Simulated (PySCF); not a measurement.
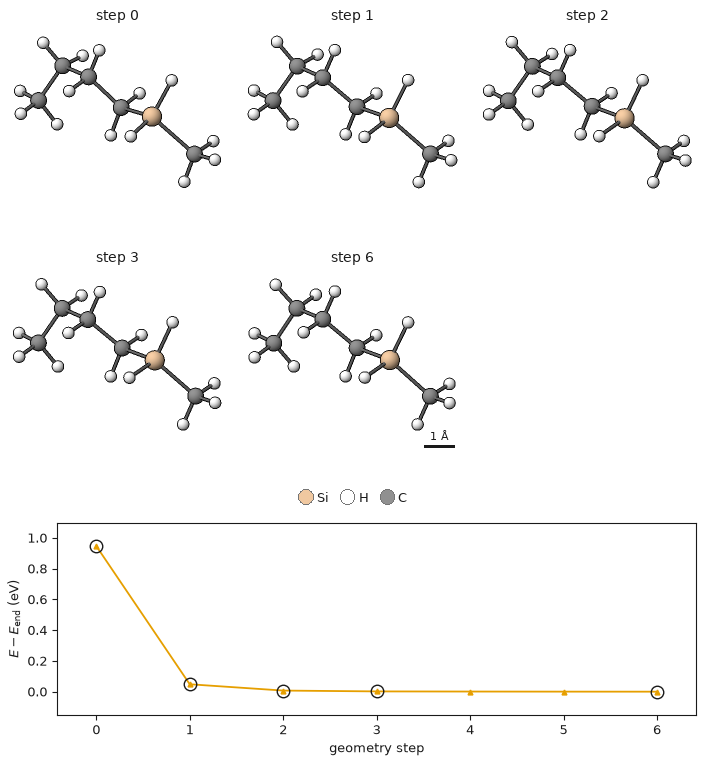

Frames of a relaxation of C₅H₁₄Si, marked on the history of the run. The picture is a ball-and-stick view, seen from a free direction.

The start comes from GFN2-xTB. Its atoms were then displaced at random by about 0.03 Å.

Theory: PySCF 2.14.0, density-fitted response routines, PBE0-D3(BJ)/def2-SVP geometry optimisation, gas phase. 

**Describe the path.**

The largest move after the best rigid fit is that of the Si atom, 0.13 Å. By element the largest moves are Si 0.13 Å, H 0.12 Å, C 0.08 Å. Near-neighbour distances that change, for instance: H–Si 1.370 → 1.499 Å, C–H 1.184 → 1.101 Å, C–Si 1.957 → 1.881 Å, C–H 1.035 → 1.104 Å. Among the angles between lasting bonds that change: H–C–H 99.2° → 108.0°, H–Si–H 114.8° → 107.0°, Si–C–H 113.8° → 107.3°. After 6 geometry steps the energy has fallen by 0.947 eV. From step 0 to 1: the Si atom moves most (0.09 Å), energy −0.899 eV. From step 1 to 2: an H atom moves most (0.03 Å), energy −0.041 eV. From step 2 to 3: an H atom moves most (0.02 Å), energy −0.005 eV. From step 3 to 6: H atoms move most (0.04 Å), energy −0.002 eV.

```
step  E − E(0), eV
   0        0.0000
   1       -0.8987
   2       -0.9397
   3       -0.9452
   4       -0.9461
   5       -0.9466
   6       -0.9469
```

Run time: the PBE0-D3(BJ)/def2-SVP geometry optimisation behind this (20 atoms in its input) took 2.5 min of wall time on one thread of AMD EPYC, with a peak memory of 0.64 GiB. The host was shared with other jobs, which can slow a run.
